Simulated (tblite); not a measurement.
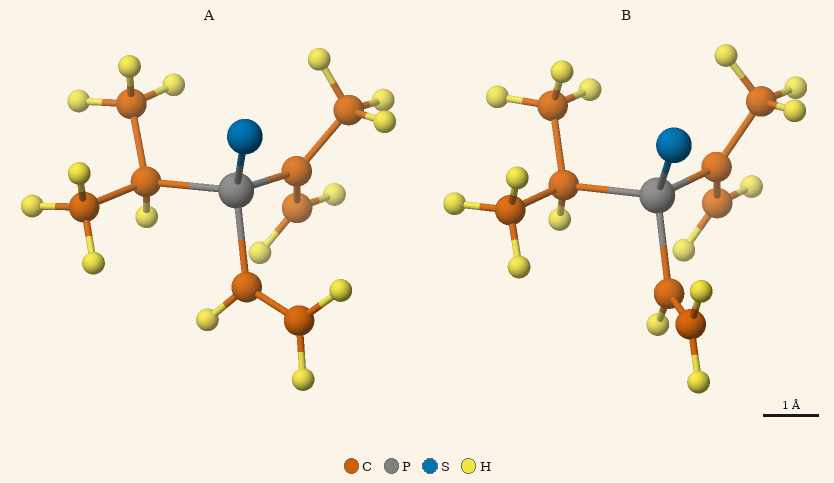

Two geometries of C₈H₁₅PS, drawn at one scale. One is the start of a relaxation, the other its converged end. Style: ball-and-stick. Shown at a tilt.

Theory: GFN2-xTB geometry optimisation, gas phase in tblite 0.8.0. 

Question: Which geometry has the lower energy?

Answer: Structure B is the relaxed one. The energy falls by 0.270 eV in 108 geometry steps. The atom that moves furthest after the best rigid fit is an H atom (1.22 Å). Largest moves by element: H 1.22 Å, C 0.56 Å, S 0.32 Å, P 0.20 Å. Near-neighbour distances that change, for instance: C–P 1.798 → 1.843 Å, C–C 1.357 → 1.324 Å, C–P 1.793 → 1.823 Å, C–H 1.107 → 1.090 Å. Bond angles that change, for instance: S–P–C 120.1° → 114.9°, P–C–C 113.0° → 107.9°, C–P–C 99.1° → 104.2°. Groups turn about C–P by about 40°. The run took 1.1 s on 1 thread of Intel(R) Xeon(R) 6975P-C, on a shared host.
